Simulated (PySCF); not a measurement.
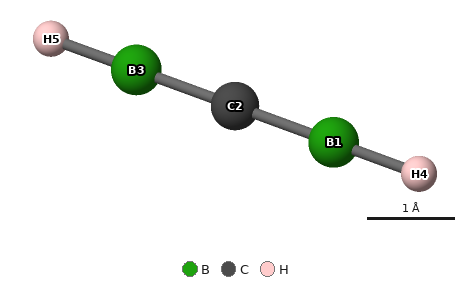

**Figure 1.** The structure as given in the input (ball-and-stick view, seen at an oblique angle; atoms are numbered from 1 in the order of the input). Bond lengths as drawn: B–C 1.36 Å and B–H 1.17 Å.

**CH2B2: a changed input and its effect**

System: CH2B2, SMILES B=C=B.
Method of the first run: RHF-CCSD(T), frozen core/def2-TZVPP, density fitting (PySCF 2.14.0).

The geometry comes from this level: PBE0-D4/def2-TZVP. Text and figures count atoms from 1; the logs count them from 0 in places.

### Input file, the first run
```python
import json, numpy as np
from pyscf import gto, scf, dft, mp, cc
EV, BOHR = 27.211386245988, 0.529177210903
mol = gto.M(atom="""
B -0.491997 1.084646 -0.646276
C 0.000003 0.000888 0.001504
B 0.492684 -1.083526 0.647663
H -0.919309 2.022070 -1.208141
H 0.918162 -2.023886 1.205977
""", basis="def2-tzvpp", charge=0, spin=0, max_memory=4335, verbose=0)
def mean_field(mol, dm=None):
    mf = scf.RHF(mol).density_fit()
    mf.conv_tol = 1e-9
    mf.kernel(dm0=dm)
    if not mf.converged: mf = mf.newton().run(mf.mo_coeff, mf.mo_occ)
    assert mf.converged
    return mf
def d4(mol):
    return 0.0, np.zeros((5, 3))
def energy_and_gradient(mol, dm=None):
    mf = mean_field(mol, dm); e, g = d4(mol)
    return mf, (mf.e_tot + e) * EV, (mf.nuc_grad_method().kernel()[:5] + g) * EV / BOHR
out = {}
mf = mean_field(mol); frozen = 3
print(f"Hartree-Fock energy {mf.e_tot * EV:.6f} eV")
m2 = mp.MP2(mf, frozen=frozen or None).run()
out.update(reference=mf.e_tot * EV, same_spin=m2.e_corr_ss * EV, opposite_spin=m2.e_corr_os * EV, energy=m2.e_tot * EV, converged=True, frozen=frozen)
print(f"MP2 correlation {m2.e_corr * EV:.6f} eV")
c = cc.CCSD(mf, frozen=frozen or None); c.conv_tol = 1e-7; c.max_cycle = 80; eris = c.ao2mo(); c.kernel(eris=eris); t = c.ccsd_t(eris=eris)
t1 = c.t1 if isinstance(c.t1, tuple) else (c.t1, c.t1); t2 = c.t2 if isinstance(c.t2, tuple) else (c.t2,)
T1 = np.sqrt(sum((a**2).sum() for a in t1) / 2 / (mol.nelectron - 2 * frozen))
print(f"CCSD correlation {c.e_corr * EV:.6f} eV, (T) {t * EV:.6f} eV, T1 diagnostic {T1:.4f}")
out.update(ccsd=c.e_corr * EV, triples=t * EV, t1=T1, largest_double=max(abs(a).max() for a in t2 if a.size), energy=(c.e_tot + t) * EV, converged=bool(c.converged))
out['triplet_stable'] = bool(mf.stability(internal=False, external=True, return_status=True)[3])
out['s2'] = mf.spin_square()[0]; out['nelec'] = mol.nelec
print(f"Total energy {out['energy']:.6f} eV, <S^2> {out['s2']:.4f}")
json.dump(out, open("out.json", "w"), default=float)
```

Launched with:
```bash
OMP_NUM_THREADS=2 python run.py
```

Hardware: 2 threads of Oxide Virtual Turin-like, 27 GiB of memory available, shared host.

### Output (the first run)
```
Hartree-Fock energy -2403.799329 eV
MP2 correlation -9.089045 eV
CCSD correlation -9.552544 eV, (T) -0.606281 eV, T1 diagnostic 0.0180
Total energy -2413.958154 eV, <S^2> 0.0000
```

For the second run the input was changed thus:
```diff
-B -0.491997 1.084646 -0.646276
-C 0.000003 0.000888 0.001504
-B 0.492684 -1.083526 0.647663
-H -0.919309 2.022070 -1.208141
-H 0.918162 -2.023886 1.205977
+B -0.582645 1.201946 -0.777775
+C -0.348515 0.379326 0.298307
+B 0.508257 -0.863320 0.137402
+H -0.703452 1.815425 -1.771282
+H -0.700213 0.474613 1.324209
```

Predict how the results change.

With the same method and basis, the second run lies 46.5 kcal/mol higher. On the same kind of shared host the second run took about 1.4 times as long.

### Output (the second run)
```
Hartree-Fock energy -2401.976507 eV
MP2 correlation -8.546742 eV
CCSD correlation -9.472794 eV, (T) -0.492639 eV, T1 diagnostic 0.0265
Total energy -2411.941940 eV, <S^2> 0.0000
```

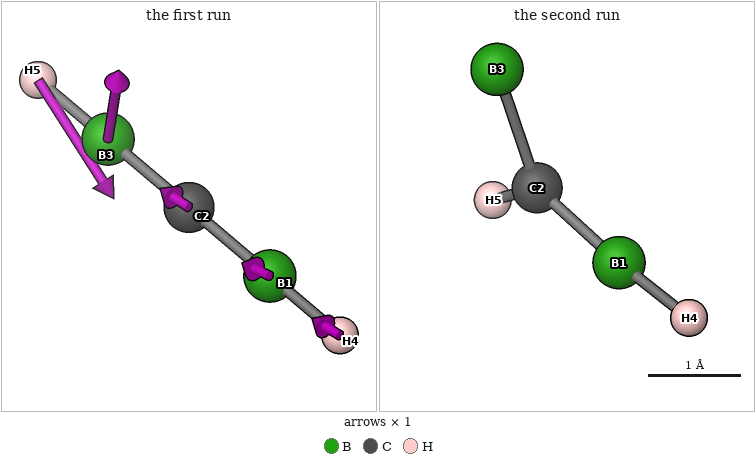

**Figure 2.** The two input geometries at one scale (ball-and-stick view, seen at a tilt). The pink arrows on the first give the shifts of the atoms after the best rigid fit, at true length. The largest move after the best rigid fit is that of H5, 1.56 Å. By element the largest moves are H 1.56 Å, B 1.28 Å, C 0.51 Å. Among the contacts that change: C2–H5 2.529 → 1.089 Å, B3–H5 1.173 → 2.158 Å, C2–B3 1.355 → 1.518 Å, B1–C2 1.355 → 1.375 Å.

### The two runs side by side

| quantity | the first run | the second run |
| --- | --- | --- |
| outcome | converged | converged |
| total energy (hartree) | −88.711326 | −88.637231 |
| wall time (shared host) | 38 s | 54 s |
